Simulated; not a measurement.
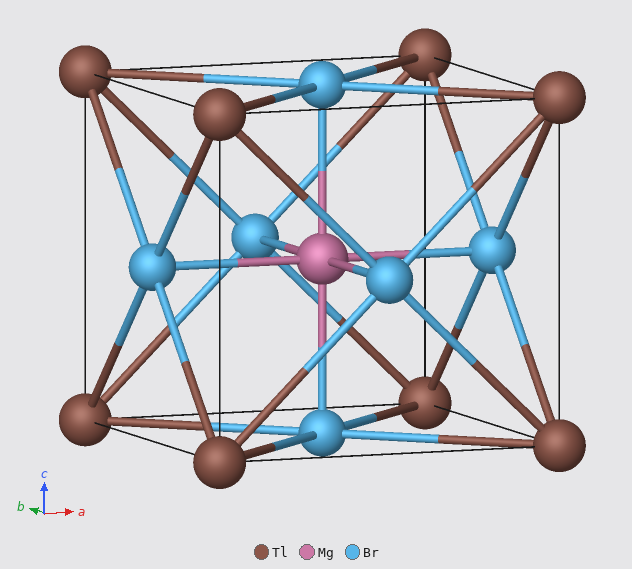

Ball-and-stick drawing of the structure, looking slightly off an axis. The frame is the conventional unit cell; atoms at its boundary are shown with their periodic copies.

MgTlBr3, space group P4/mmm (No. 123), a = 5.419 Å, b = 5.419 Å, c = 5.204 Å, α = 90.00°, β = 90.00°, γ = 90.00°. The initial geometry was a structure type filled with these elements by a generator (whether the compound takes this form wasn't checked). The cell was then strained or its atoms displaced on purpose. The program was used for an electronic-structure calculation on it.

This one geometry was computed with an electronic-structure code (DFT, plane waves, PAW) at three levels of theory: PBE, r2SCAN and HSE06. It was relaxed with r2SCAN and then strained.

How does the band gap change with the level of theory?

Answer. PBE: a gap of 2.69 eV, indirect; r2SCAN: a gap of 3.51 eV, indirect; HSE06: a gap of 3.86 eV, indirect.

Collect the results in a table.

Answer.
| level | cutoff (eV) | k-mesh of the run's cell | gap (eV) | pressure (GPa) |
| --- | --- | --- | --- | --- |
| PBE | 420 | 6×6×6 | 2.69 | 0.1 |
| r2SCAN | 500 | 6×6×6 | 3.51 | -0.9 |
| HSE06 | 420 | 4×4×4 | 3.86 | -0.5 |

Gaps are taken on the k-mesh, the band path or extra points of each run.

Wall times with 5 atoms in the input: PBE single point, 15 s; r2SCAN single point, 32 s; HSE06 single point, 6.5 min. They ran on 2 threads (processor not recorded). The times give a sense of scale, and aren't a controlled comparison. The program was a development build.
